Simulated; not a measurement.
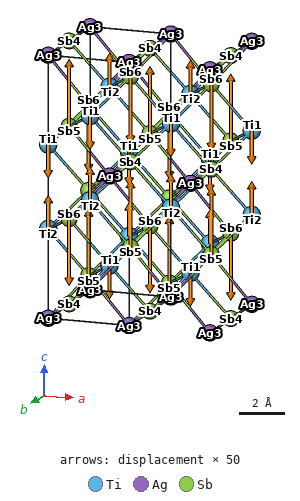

A relaxation of a crystal of Ti₂AgSb₃ (built on the Li2TiO3-71 type type). The starting structure is drawn; orange arrows show the displacements (the part carried along by the change of the cell is left out), 50 times their true length.

A ball-and-stick model of the conventional cell (2 times the calculation's cell), repeated 2 × 1 × 1 with one cell outlined, seen from a free direction. Lengths and directions refer to the drawn axes.

These are results of an electronic-structure code, DFT, r2SCAN+rVV10, plane waves, PAW, not measurements. Set-up: plane-wave cutoff 500 eV; k-point mesh 8 × 8 × 8; occupations fermi dirac; smearing width 0.03 eV; no spin polarisation; cell and atoms relaxed; force threshold 0.01 eV/Å; at most 120 steps.

Which element moves most?

Antimony: up to 0.063 Å, against 0.032 Å for titanium.

What did the optimiser do to the structure, and how much energy did it gain?

The largest moves relative to the cell, 0.063 Å, are those of Sb5 and Sb6. Sb5 goes along +c. By element the largest moves are Sb 0.063 Å, Ti 0.032 Å. Ag stays in place. The volume changes by +3.0 %, with a 3.904 → 3.958 Å (+1.4 %), b 5.544 → 5.580 Å (+0.7 %), c 12.318 → 12.426 Å (+0.9 %). Among the contacts that change: Ag3–Sb5 2.916 → 2.996 Å, Ti1–Sb5 2.779 → 2.805 Å, Ag3–Sb4 2.772 → 2.790 Å, Ti1–Sb6 2.809 → 2.819 Å. Bond angles that change, for instance: Sb5–Ti1–Sb5 172.0° → 168.1°, Ti2–Sb6–Ti2 172.0° → 168.1°. The space group stays Immm (No. 71). The energy falls by 6.3 meV per atom in 3 accepted moves (4 points after the start). The largest force component goes from 0.17 to 0.0027 eV/Å. Pressure: 2.24 GPa at the start and 0.02 GPa at the end. At 1 point the geometry stayed and the basis and grid were re-selected for the new cell (energy shift of 0.2 meV per atom at most each time). Cost: 4 min on 2 threads of Arm Neoverse V2 (shared host), peak memory 1.3 GiB.
